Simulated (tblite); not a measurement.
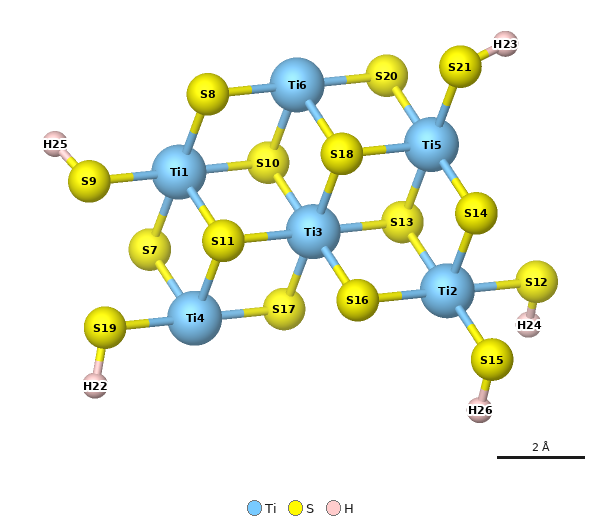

**Figure 1.** The structure as given in the input (ball-and-stick view, seen on its broad side; atoms are numbered from 1 in the order of the input). Sticks mark near contacts. Bond lengths as drawn: H–S 1.37 Å and S–Ti 2.43 to 2.44 Å.

**Geometry relaxation, with input and output: Ti₆H₅S₁₅ (charge −1)**

System: Ti₆H₅S₁₅, charge −1.
Method: GFN1-xTB geometry optimisation, gas phase (tblite 0.8.0).

### Input file
```
{"job": {"kind": "relax", "xc": "GFN1-xTB", "basis": "xTB"}, "charge": -1, "multiplicity": 1}
Ti    -3.478100    -0.256700    -0.211600
Ti     3.333800    -0.252300    -0.216900
Ti    -0.067800    -0.257200    -0.209000
Ti    -1.778700    -3.203700    -0.216200
Ti     1.631000     2.697000    -0.206600
Ti    -1.781300     2.697700    -0.212600
S     -3.482900    -2.222000    -1.643300
S     -3.479600     1.716600     1.221500
S     -5.185300    -1.241400     1.219600
S     -1.780800     0.728700    -1.638400
S     -1.780100    -1.240500     1.217900
S      5.039500     0.727500    -1.640000
S      1.628600     0.730200    -1.635000
S      3.339200     1.713300     1.217300
S      5.039800    -1.234200     1.220200
S      1.630100    -1.238700     1.226300
S     -0.072600    -2.221800    -1.639100
S     -0.074100     1.710500     1.219000
S     -3.483600    -4.190600     1.222500
S     -0.070200     3.683500    -1.637300
S      1.629700     4.670800     1.221500
H     -3.165500    -5.516400     1.083300
H      2.310400     5.547100     0.417400
H      5.200900    -0.292700    -2.543900
H     -6.313900    -0.794500     0.578500
H      5.199000    -2.446400     0.593800
```

The first line tells a small driver script what to run in tblite; the rest is the geometry in Å.

Launched with:
```bash
OMP_NUM_THREADS=4 python <driver script> task.json out
```

### Output
```
step      E/eV     max force
  0   -1813.56552    3.099
  1   -1814.37337    2.779
  2   -1816.02565    1.654
  3   -1816.27269    0.919
  4   -1816.51722    0.920
  5   -1816.66484    0.984
  6   -1816.83417    1.023
  7   -1816.99531    0.778
  8   -1817.10771    0.857
  9   -1817.17014    0.686
 10   -1817.24305    0.588
 11   -1817.28988    0.396
 12   -1817.32463    0.418
 13   -1817.36452    0.445
 14   -1817.41145    0.525
 15   -1817.46089    0.514
 16   -1817.50533    0.473
 17   -1817.53315    0.374
 18   -1817.55551    0.312
 19   -1817.58220    0.318
 20   -1817.60762    0.383
 21   -1817.63419    0.448
 22   -1817.66222    0.409
 23   -1817.69196    0.330
 24   -1817.71860    0.356
 25   -1817.74143    0.391
 26   -1817.76127    0.277
 27   -1817.77493    0.192
 28   -1817.78721    0.215
 29   -1817.80192    0.279
 30   -1817.81693    0.295
 31   -1817.82924    0.371
 32   -1817.84404    0.370
 33   -1817.86415    0.437
 34   -1817.88998    0.473
 35   -1817.91471    0.371
 36   -1817.93557    0.407
 37   -1817.95135    0.333
 38   -1817.96715    0.401
 39   -1817.98268    0.417
 40   -1818.00491    0.298
 41   -1818.03894    0.324
 42   -1818.05962    0.334
 43   -1818.09590    0.466
 44   -1818.12924    0.385
 45   -1818.12069    1.047
 46   -1818.17339    0.273
 47   -1818.18649    0.240
 48   -1818.22762    0.700
 49   -1818.24914    0.379
 50   -1818.26942    0.273
 51   -1818.29709    0.243
 52   -1818.30910    0.253
 53   -1818.32495    0.263
 54   -1818.34760    0.363
 55   -1818.36629    0.397
 56   -1818.38878    0.373
 57   -1818.40852    0.485
 58   -1818.43241    0.279
 59   -1818.44950    0.269
 60   -1818.46740    0.293
 61   -1818.48294    0.270
 62   -1818.49739    0.271
 63   -1818.50799    0.273
 64   -1818.52055    0.250
 65   -1818.53212    0.276
 66   -1818.54332    0.200
 67   -1818.55196    0.173
 68   -1818.55953    0.164
 69   -1818.56624    0.179
 70   -1818.57218    0.156
 71   -1818.57746    0.149
 72   -1818.58250    0.156
 73   -1818.58699    0.218
 74   -1818.59228    0.177
 75   -1818.59738    0.145
 76   -1818.60214    0.147
 77   -1818.60498    0.124
 78   -1818.60823    0.107
 79   -1818.61048    0.102
 80   -1818.61326    0.114
 81   -1818.61712    0.132
 82   -1818.62200    0.154
 83   -1818.62728    0.146
 84   -1818.63166    0.162
 85   -1818.63718    0.138
 86   -1818.64113    0.161
 87   -1818.64723    0.167
 88   -1818.65132    0.163
 89   -1818.65651    0.156
 90   -1818.66005    0.183
 91   -1818.66201    0.245
 92   -1818.66489    0.090
 93   -1818.66647    0.089
 94   -1818.66801    0.095
 95   -1818.66930    0.075
 96   -1818.67092    0.078
 97   -1818.67250    0.074
 98   -1818.67413    0.078
 99   -1818.67576    0.088
100   -1818.67763    0.115
101   -1818.67980    0.121
102   -1818.68198    0.108
103   -1818.68389    0.106
104   -1818.68557    0.079
105   -1818.68716    0.083
106   -1818.68869    0.082
107   -1818.69026    0.096
108   -1818.69199    0.093
109   -1818.69434    0.081
110   -1818.69672    0.103
111   -1818.69965    0.100
112   -1818.70244    0.114
113   -1818.70528    0.107
114   -1818.70783    0.083
115   -1818.70998    0.082
116   -1818.71193    0.089
117   -1818.71402    0.098
118   -1818.71652    0.101
119   -1818.71931    0.108
120   -1818.72192    0.098
121   -1818.72404    0.083
122   -1818.72588    0.110
123   -1818.72772    0.108
124   -1818.72970    0.093
125   -1818.73158    0.079
126   -1818.73307    0.070
127   -1818.73423    0.077
128   -1818.73571    0.087
129   -1818.73697    0.072
130   -1818.73814    0.055
131   -1818.73929    0.093
132   -1818.74054    0.100
133   -1818.74197    0.084
134   -1818.74322    0.077
135   -1818.74431    0.056
136   -1818.74557    0.066
137   -1818.74719    0.083
138   -1818.74871    0.097
139   -1818.75027    0.081
140   -1818.75170    0.082
141   -1818.75298    0.087
142   -1818.75408    0.075
143   -1818.75504    0.056
144   -1818.75590    0.050
145   -1818.75647    0.121
146   -1818.75732    0.087
147   -1818.75813    0.070
148   -1818.75975    0.071
149   -1818.76080    0.067
150   -1818.76257    0.075
151   -1818.76395    0.072
152   -1818.76535    0.081
153   -1818.76679    0.100
154   -1818.76880    0.107
155   -1818.77114    0.093
156   -1818.77350    0.121
157   -1818.77528    0.137
158   -1818.77762    0.083
159   -1818.77987    0.079
160   -1818.78214    0.113
161   -1818.78457    0.129
162   -1818.78784    0.113
163   -1818.79075    0.091
164   -1818.79325    0.086
165   -1818.79540    0.097
166   -1818.79755    0.099
167   -1818.79981    0.103
168   -1818.80210    0.081
169   -1818.80320    0.062
170   -1818.80430    0.063
171   -1818.80521    0.073
172   -1818.80655    0.067
173   -1818.80834    0.087
174   -1818.81030    0.096
175   -1818.81208    0.089
176   -1818.81374    0.079
177   -1818.81550    0.087
178   -1818.81766    0.110
179   -1818.82033    0.111
180   -1818.82391    0.099
181   -1818.82722    0.113
182   -1818.83137    0.129
183   -1818.83751    0.129
184   -1818.84497    0.172
185   -1818.85078    0.195
186   -1818.85528    0.149
187   -1818.85978    0.136
188   -1818.86498    0.122
189   -1818.87436    0.193
190   -1818.87952    0.135
191   -1818.88374    0.136
192   -1818.88663    0.151
193   -1818.89061    0.132
194   -1818.89556    0.125
195   -1818.89983    0.126
196   -1818.90263    0.111
197   -1818.90480    0.113
198   -1818.90690    0.098
199   -1818.90963    0.081
200   -1818.91254    0.114
201   -1818.91557    0.115
202   -1818.91919    0.108
203   -1818.92311    0.100
204   -1818.92631    0.093
205   -1818.92853    0.095
206   -1818.93055    0.095
207   -1818.93295    0.099
208   -1818.93559    0.088
209   -1818.93819    0.095
210   -1818.94067    0.083
211   -1818.94334    0.097
212   -1818.94605    0.100
213   -1818.94870    0.094
214   -1818.95084    0.085
215   -1818.95261    0.072
216   -1818.95449    0.098
217   -1818.95698    0.103
218   -1818.95998    0.206
219   -1818.96343    0.122
220   -1818.96723    0.139
221   -1818.97004    0.118
222   -1818.97244    0.094
223   -1818.97421    0.080
224   -1818.97561    0.056
225   -1818.97710    0.061
226   -1818.97894    0.071
227   -1818.98097    0.084
228   -1818.98356    0.092
229   -1818.98701    0.102
230   -1818.99085    0.095
231   -1818.99363    0.099
232   -1818.99510    0.062
233   -1818.99593    0.084
234   -1818.99670    0.048
235   -1818.99787    0.044
236   -1818.99894    0.067
237   -1818.99982    0.053
238   -1819.00067    0.077
239   -1819.00172    0.081
240   -1819.00313    0.079
241   -1819.00470    0.074
242   -1819.00631    0.081
243   -1819.00770    0.078
244   -1819.00897    0.082
245   -1819.01011    0.081
246   -1819.01172    0.083
247   -1819.01325    0.086
248   -1819.01463    0.092
249   -1819.01594    0.090
250   -1819.01733    0.084
251   -1819.01874    0.063
252   -1819.02004    0.070
253   -1819.02127    0.066
254   -1819.02244    0.059
255   -1819.02339    0.069
256   -1819.02424    0.071
257   -1819.02513    0.062
258   -1819.02650    0.070
259   -1819.02862    0.086
260   -1819.03187    0.120
261   -1819.03576    0.125
262   -1819.03947    0.114
263   -1819.04284    0.115
264   -1819.04486    0.095
265   -1819.04716    0.080
266   -1819.05060    0.098
267   -1819.05359    0.108
268   -1819.05660    0.107
269   -1819.05897    0.108
270   -1819.06117    0.134
271   -1819.06312    0.071
272   -1819.06476    0.078
273   -1819.06585    0.070
274   -1819.06698    0.089
275   -1819.06816    0.101
276   -1819.06967    0.112
277   -1819.07174    0.110
278   -1819.07454    0.110
279   -1819.07807    0.101
280   -1819.08188    0.117
281   -1819.08505    0.122
282   -1819.08727    0.100
283   -1819.08901    0.080
284   -1819.09123    0.100
285   -1819.09463    0.108
286   -1819.09939    0.123
287   -1819.10228    0.160
288   -1819.10530    0.138
289   -1819.10748    0.118
290   -1819.10863    0.178
291   -1819.11121    0.092
292   -1819.11407    0.093
293   -1819.11685    0.116
294   -1819.11998    0.119
295   -1819.12266    0.095
296   -1819.12494    0.091
297   -1819.12702    0.093
298   -1819.12948    0.079
299   -1819.13130    0.081
300   -1819.13289    0.089
301   -1819.13492    0.137
302   -1819.13696    0.078
303   -1819.13829    0.055
304   -1819.13894    0.042
305   -1819.13943    0.040
306   -1819.14014    0.041
307   -1819.14091    0.061
308   -1819.14206    0.071
309   -1819.14340    0.063
310   -1819.14468    0.052
311   -1819.14552    0.042
312   -1819.14604    0.038
313   -1819.14657    0.034
314   -1819.14714    0.040
315   -1819.14771    0.041
316   -1819.14819    0.037
317   -1819.14855    0.029
318   -1819.14879    0.028
319   -1819.14897    0.026
320   -1819.14918    0.031
321   -1819.14942    0.035
322   -1819.14965    0.028
323   -1819.14981    0.022
324   -1819.14991    0.021
325   -1819.15000    0.021
326   -1819.15010    0.020
```

### Trajectory as extended XYZ (Å, eV, eV/Å), 4 of the 24 frames kept, from step=0 to step=326
```
26
Properties=species:S:1:pos:R:3:forces:R:3 step=0 energy=-1813.56552
Ti   -3.4781   -0.2567   -0.2116    0.6400  -1.0300   1.3250
Ti    3.3338   -0.2523   -0.2169    0.4430   1.3570   1.9630
Ti   -0.0678   -0.2572   -0.2090    1.2910  -0.9410  -0.0500
Ti   -1.7787   -3.2037   -0.2162   -1.0860   2.7500  -0.9260
Ti    1.6310    2.6970   -0.2066   -0.4310  -0.5360   1.2040
Ti   -1.7813    2.6977   -0.2126    1.4000  -1.8020  -0.2190
S    -3.4829   -2.2220   -1.6433    0.8370  -0.0090   0.9890
S    -3.4796    1.7166    1.2215    0.5980   0.3790  -1.4960
S    -5.1853   -1.2414    1.2196   -0.5300   0.6870  -0.9660
S    -1.7808    0.7287   -1.6384   -0.5850   0.7880   0.8470
S    -1.7801   -1.2405    1.2179   -0.3940  -0.3750  -1.0440
S     5.0395    0.7275   -1.6400   -0.3700  -1.0180  -0.5030
S     1.6286    0.7302   -1.6350   -0.0780   0.1000   0.7430
S     3.3392    1.7133    1.2173   -0.6960  -0.4700  -1.7140
S     5.0398   -1.2342    1.2202   -0.3410  -0.8730  -0.8510
S     1.6301   -1.2387    1.2263   -0.2890   0.7050  -1.4450
S    -0.0726   -2.2218   -1.6391   -0.8820  -0.5690   1.3390
S    -0.0741    1.7105    1.2190   -0.2300   0.6800  -1.0900
S    -3.4836   -4.1906    1.2225    1.1320  -0.9990  -0.5840
S    -0.0702    3.6835   -1.6373   -0.7040  -0.3690   1.1770
S     1.6297    4.6708    1.2215    0.6130   0.2120  -0.9980
H    -3.1655   -5.5164    1.0833   -0.3840   0.6600   0.2360
H     2.3104    5.5471    0.4174   -0.4870  -0.4380   0.5740
H     5.2009   -0.2927   -2.5439   -0.0420   0.7210   0.4960
H    -6.3139   -0.7945    0.5785    0.6090  -0.3480   0.5130
H     5.1990   -2.4464    0.5938   -0.0340   0.7360   0.4820
26
Properties=species:S:1:pos:R:3:forces:R:3 step=8 energy=-1817.10771
Ti   -3.3862   -0.2911    0.0430    0.0170  -0.1620  -0.2210
Ti    3.4452   -0.0924   -0.0179   -0.0680   0.2200   0.2180
Ti    0.0813   -0.3755   -0.3187   -0.2190  -0.0700   0.3700
Ti   -2.0217   -2.8768   -0.2892   -0.0090   0.3490  -0.2080
Ti    1.4710    2.6627   -0.0717    0.2400  -0.0790   0.1850
Ti   -1.5809    2.3921   -0.2778    0.2580  -0.4640   0.0380
S    -3.5581   -2.0565   -1.6452    0.0210   0.2040   0.2570
S    -3.4113    1.8318    0.8361   -0.6890   0.4170   0.2920
S    -5.1997   -1.1643    1.1308   -0.0010  -0.0180   0.2460
S    -1.8932    0.6329   -1.6041    0.3080  -0.2070  -0.1230
S    -1.7202   -1.1983    1.2774   -0.0770  -0.1080  -0.1900
S     4.9082    0.6489   -1.6414    0.0950   0.1870  -0.0980
S     1.6356    0.7554   -1.5044    0.0400   0.1620  -0.2340
S     3.2967    1.8495    1.0632    0.1280  -0.1380  -0.1420
S     4.9858   -1.2922    1.2046    0.1190   0.0370   0.2270
S     1.6865   -1.1686    1.0174    0.1210  -0.0860  -0.0490
S    -0.1626   -2.4047   -1.4191   -0.0890  -0.2720   0.0120
S    -0.0628    1.6445    1.2454   -0.1060  -0.1980  -0.0740
S    -3.1786   -4.2501    1.0693   -0.0620  -0.0110   0.2050
S    -0.2020    3.6596   -1.3868   -0.0270   0.3780  -0.3390
S     1.7079    4.6218    1.1342   -0.0140   0.1430   0.2660
H    -3.1685   -5.5592    1.0950    0.2040  -0.2320  -0.1820
H     2.2903    5.5603    0.4175    0.0210   0.0600  -0.1870
H     5.1803   -0.2826   -2.5336   -0.0660  -0.1790  -0.0480
H    -6.3405   -0.7883    0.5920   -0.0710   0.1120  -0.1170
H     5.1850   -2.4452    0.5928   -0.0740  -0.0460  -0.1050
26
Properties=species:S:1:pos:R:3:forces:R:3 step=207 energy=-1818.93295
Ti   -3.6883   -0.1147    0.6033   -0.0130   0.0010   0.0020
Ti    3.2960   -0.1238    0.2996    0.0080  -0.0120  -0.0750
Ti    0.1108   -0.4921   -0.0635    0.0250  -0.0360   0.0030
Ti   -2.3242   -1.9681   -1.1667    0.0170  -0.0050  -0.0160
Ti    1.4363    2.5538    0.1352   -0.0050  -0.0140   0.0030
Ti   -1.6986    2.1217    0.1553    0.0100  -0.0060   0.0000
S    -4.4997   -1.1469   -1.1969    0.0120  -0.0160   0.0390
S    -3.7537    2.1092    1.0556    0.0040   0.0210  -0.0070
S    -5.1837   -0.7599    2.2021    0.0250   0.0040  -0.0070
S    -1.8195    0.5052   -1.3491   -0.0090   0.0660  -0.0250
S    -1.9011   -1.5526    1.0684   -0.0440   0.0230   0.0170
S     4.1716   -0.8491   -1.6916    0.0200  -0.0030   0.0280
S     1.5914    0.8278   -1.2850    0.0010   0.0020  -0.0130
S     3.1556    1.8535    1.4010   -0.0210  -0.0370  -0.0040
S     5.2000   -0.8662    1.3168    0.0630  -0.0500  -0.0010
S     1.7231   -1.5255    1.1024   -0.0020  -0.0080  -0.0210
S    -0.1797   -2.0979   -1.7422   -0.0290   0.0080   0.0180
S    -0.1335    1.3173    1.5300    0.0020  -0.0380   0.0110
S    -2.8710   -4.1680   -1.3602    0.0110   0.0240   0.0090
S    -0.4999    3.8211   -0.5209   -0.0050   0.0250   0.0130
S     2.7302    4.2266   -0.7467    0.0530   0.0380  -0.0050
H    -1.6466   -4.6610   -1.4030   -0.0330  -0.0680  -0.0240
H     1.8798    5.0219   -1.3671   -0.0440   0.0120  -0.0300
H     5.1750   -1.6226   -1.2987    0.0110   0.0460   0.0000
H    -5.4009   -1.9951    1.7803   -0.0040  -0.0160   0.0150
H     5.1183   -0.4010    2.5502   -0.0540   0.0410   0.0720
26
Properties=species:S:1:pos:R:3:forces:R:3 step=326 energy=-1819.15010
Ti   -3.7084   -0.2839    1.2219   -0.0110  -0.0050  -0.0040
Ti    3.3978   -0.0875    0.4885   -0.0070   0.0030   0.0030
Ti    0.1661   -0.8056    0.0067   -0.0030  -0.0030  -0.0060
Ti   -2.4721   -1.7973   -1.1626   -0.0020   0.0080   0.0020
Ti    1.3801    2.3029   -0.2444    0.0040  -0.0130  -0.0020
Ti   -1.7158    1.7426   -0.0310   -0.0070   0.0030  -0.0130
S    -4.6465   -1.3479   -0.4621    0.0040  -0.0040   0.0010
S    -3.6894    1.9500    1.0032   -0.0040  -0.0020   0.0010
S    -4.8336   -0.6671    3.1474    0.0000   0.0010   0.0040
S    -1.6978    0.2643   -1.7092    0.0050   0.0020   0.0060
S    -1.8620   -1.5535    1.2115   -0.0050   0.0050   0.0060
S     4.7857   -0.5741   -1.2484   -0.0040   0.0030  -0.0050
S     1.6898    0.3600   -1.3340    0.0030   0.0020   0.0040
S     3.0891    2.0431    1.1814   -0.0020   0.0020  -0.0050
S     5.0475   -0.6208    1.9858    0.0080  -0.0010  -0.0020
S     1.8665   -1.5927    1.2343    0.0090   0.0110   0.0020
S    -0.3628   -2.6597   -1.2157   -0.0030   0.0030  -0.0020
S    -0.0815    1.1664    1.3603    0.0050  -0.0050   0.0030
S    -3.2303   -2.9385   -2.9978   -0.0050  -0.0020  -0.0020
S    -0.6311    3.5045   -0.7652    0.0030  -0.0050   0.0040
S     2.5155    3.8050   -1.5647    0.0170  -0.0080   0.0080
H    -2.0919   -3.3400   -3.5356   -0.0010   0.0040   0.0050
H     1.5601    4.4155   -2.2408   -0.0100   0.0060  -0.0090
H     5.8997   -0.9350   -0.6321    0.0020  -0.0010  -0.0020
H    -4.8279   -1.9888    3.1810    0.0080  -0.0020  -0.0080
H     4.4408   -0.3486    3.1304   -0.0030   0.0000   0.0100
```

### Summary

```csv
quantity,value
outcome,converged
total energy,−1819.1501 eV
HOMO,−8.01 eV
LUMO,−6.90 eV
point group,C1
hardware,"4 CPU threads, shared host"
wall time,48 s (CPU time 68 s)
peak memory,0.17 GiB
```

The bonding changed during the run.

Hardware used: 4 threads of Arm Neoverse N1. The machine was shared with other jobs.
